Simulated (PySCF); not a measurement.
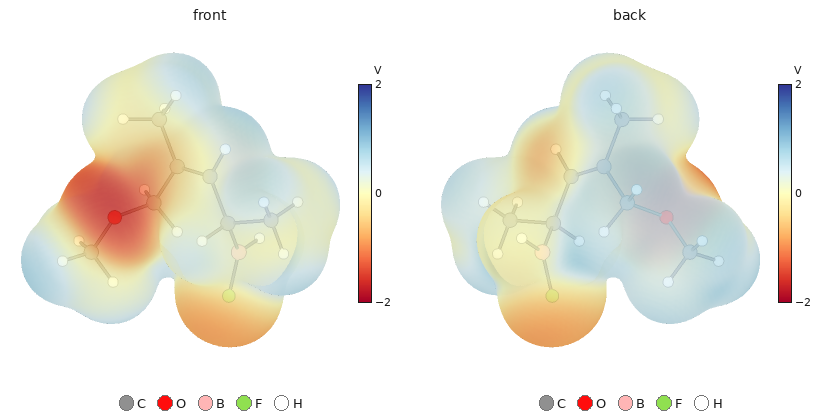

*C7H14BFO. The electrostatic potential painted on the density surface at 0.002 e/bohr³, seen from the front and from behind; the colour scale runs from red (negative) to blue (positive).*

Geometry: GFN2-xTB.

These are results of PySCF 2.14.0, PBE0/pcSseg-1, SCF density, gas phase, non-relativistic, not measurements.

```yaml
atoms:
  - { symbol: C, position_ang: [-3.1943, -0.4187, 0.1963] }
  - { symbol: O, position_ang: [-2.0669, 0.4133, 0.2578] }
  - { symbol: C, position_ang: [-1.1194, 0.1368, -0.7487] }
  - { symbol: C, position_ang: [0.0652, 1.0476, -0.5704] }
  - { symbol: C, position_ang: [-0.0762, 2.4009, -1.1982] }
  - { symbol: C, position_ang: [1.1271, 0.6843, 0.1381] }
  - { symbol: C, position_ang: [1.2976, -0.6328, 0.8470] }
  - { symbol: C, position_ang: [2.7467, -0.7764, 1.3474] }
  - { symbol: B, position_ang: [0.9312, -1.8929, -0.0567] }
  - { symbol: F, position_ang: [0.2889, -2.9123, 0.4848] }
  - { symbol: H, position_ang: [-2.9140, -1.4749, 0.2953] }
  - { symbol: H, position_ang: [-3.8366, -0.1340, 1.0273] }
  - { symbol: H, position_ang: [-3.7379, -0.2870, -0.7485] }
  - { symbol: H, position_ang: [-1.5725, 0.2776, -1.7436] }
  - { symbol: H, position_ang: [-0.7926, -0.9186, -0.6768] }
  - { symbol: H, position_ang: [0.7770, 3.0323, -0.9673] }
  - { symbol: H, position_ang: [-0.9820, 2.8787, -0.8281] }
  - { symbol: H, position_ang: [-0.1634, 2.3100, -2.2808] }
  - { symbol: H, position_ang: [1.9440, 1.3848, 0.2484] }
  - { symbol: H, position_ang: [0.6474, -0.6175, 1.7308] }
  - { symbol: H, position_ang: [3.4399, -0.7726, 0.5091] }
  - { symbol: H, position_ang: [2.9985, 0.0470, 2.0127] }
  - { symbol: H, position_ang: [2.8722, -1.7094, 1.8922] }
  - { symbol: H, position_ang: [1.3086, -2.0463, -1.1603] }
```

Where is the surface potential most negative and most positive?

The most negative region (about −1.6 V) lies over O2, the most positive (about +1.2 V) over B9. O2 is a likely acceptor of a hydrogen bond.

How polar is the molecule by this calculation?

Its dipole moment is 0.85 D.

Timing: the PBE0/pcSseg-1 NMR shielding run behind this (24 atoms in its input) took 77 s of wall time on one thread of Arm Neoverse V1, with a peak memory of 1.1 GiB. The host was shared, so the time is rough.
